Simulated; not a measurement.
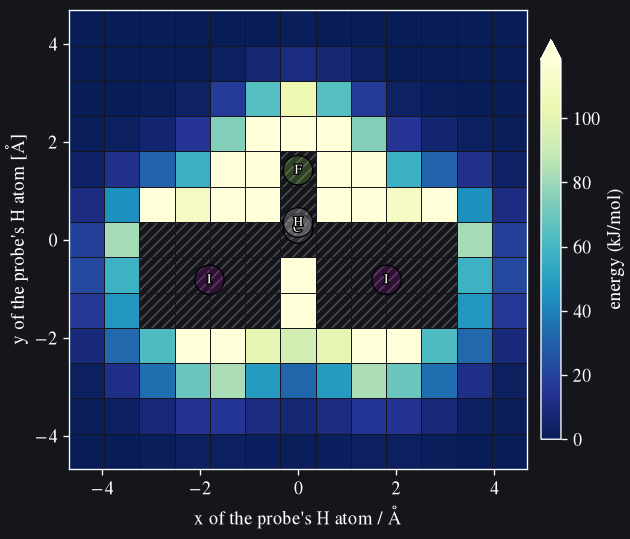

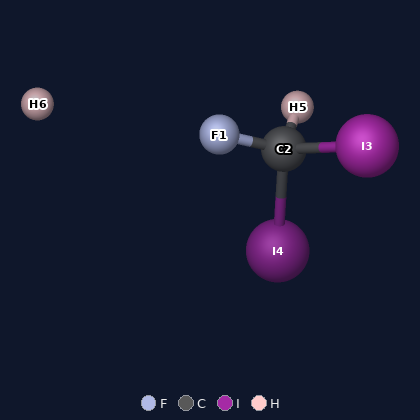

Energy landscape of CHFI₂ (SMILES FC(I)I) with the probe H. The probe is moved over the molecule's main plane. Coordinates scanned: (1) x of the probe's H atom; (2) y of the probe's H atom. Nothing is relaxed (molecule and probe rigid). Grid: 13 × 13 points; 76 points were computed and 66 follow by symmetry. At 27 points there is no value (left out of the scan, as a rule where atoms come close). Points are written as (first, second). Energies: kJ/mol, counted from molecule and probe far apart, each relaxed in its own basis (no counterpoise correction). Energies and slopes of some neighbouring points disagree (a jump in structure or state, or too coarse a mesh). Method: UHF/def2-SVP.

The picture shows one coloured cell a grid point, labelled circles for the molecule's atoms, projected on the plane, one colour for all values above the top of the scale, hatched blanks where no value was computed. The second picture is the structure at the lowest point.

Q: Summarise what can be read from the map.

A: The lowest grid point is at (−2.16 Å, 4.32 Å) [nearest 1 F at 3.62 Å], −0.07 kJ/mol from molecule and probe far apart, each relaxed in its own basis (no counterpoise correction). It lies on the edge of the grid, but the force there points inwards, so the minimum lies inside the range. The highest grid point, (−0.72 Å, 0.72 Å) [nearest 1 C at 0.96 Å], lies 631 kJ/mol above the lowest.

The input of one point:

```yaml
crystal:
  periodic: [false, false, false]
  atoms:
    - { symbol: F, position_ang: [-3.9e-05, 1.41587, 0.187861] }
    - { symbol: C, position_ang: [8.0e-06, 0.227569, -0.400609] }
    - { symbol: I, position_ang: [1.80679, -0.821697, 0.106376] }
    - { symbol: I, position_ang: [-1.806759, -0.821742, 0.106372] }
    - { symbol: H, position_ang: [1.6e-05, 0.350548, -1.475747] }
    - { symbol: H, position_ang: [-2.16, 4.32, 0.0] }
magnetization:
  spin_polarized: true
  initial_magnetization: 1
basis:
  gaussian: { orbitals: def2-SVP }
hamiltonian:
  xc: hf
output:
  forces: true
```

Time for the 76 points that were run: 5.5 min on 1 thread of Arm Neoverse V2 (shared host).
